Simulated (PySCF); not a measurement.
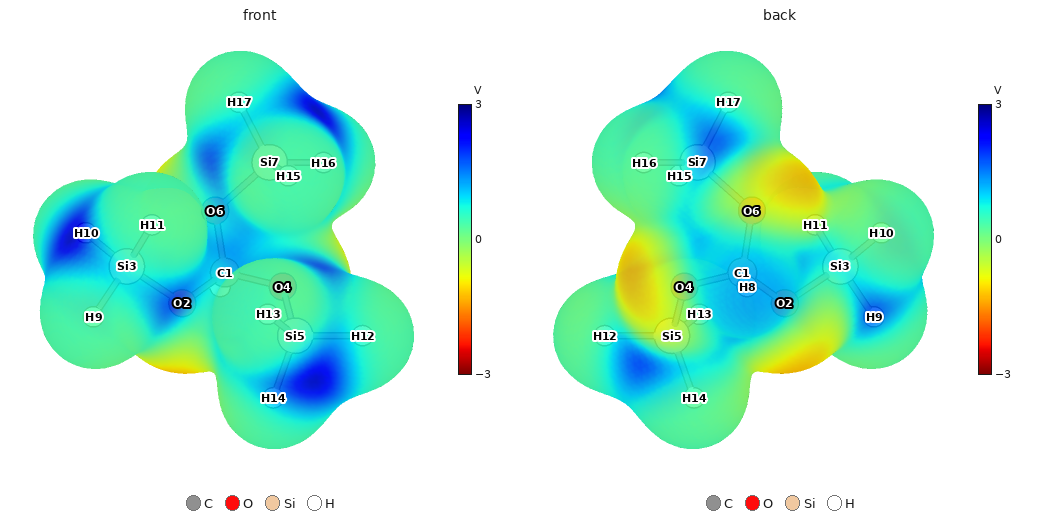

Figure 1: CH₁₀O₃Si₃ (SMILES [SiH3]OC(O[SiH3])O[SiH3]). The electrostatic potential painted on the density surface at 0.004 e/bohr³, seen from the front and from behind; red is negative and blue positive.

Geometry: PBE0-D3(BJ)/def2-SVP.

The calculation used PySCF 2.14.0, PBE0/pcSseg-1, SCF density, gas phase, non-relativistic.

```xyz
17

C     0.2584    0.2875    1.0694
O    -1.1024    0.0489    0.9796
Si   -1.7253   -1.4675    0.5527
O     0.6081    1.3272    0.2252
Si   -0.5358    2.1503   -0.7149
O     0.9577   -0.8563    0.7202
Si    2.0878   -0.8724   -0.5415
H     0.5114    0.5631    2.1093
H    -3.1961   -1.2442    0.5800
H    -1.3456   -2.5114    1.5432
H    -1.3124   -1.8752   -0.8213
H     0.2911    3.1422   -1.4540
H    -1.2140    1.2468   -1.6888
H    -1.5388    2.8485    0.1346
H     1.4645   -0.5434   -1.8561
H     3.2291    0.0412   -0.2624
H     2.5526   -2.2857   -0.5558
```

Question: Where is the surface potential most negative and most positive?

Answer: The most negative region (about −1.2 V) lies over O2, O4 and O6, the most positive (about +2.4 V) over Si3, Si5 and Si7.

Time and hardware: the PBE0/pcSseg-1 NMR shielding run behind this (17 atoms in its input) took 60 s of wall time on one thread of Intel Xeon Platinum 8259CL, with a peak memory of 0.98 GiB. The host was shared with other jobs, which can slow a run.
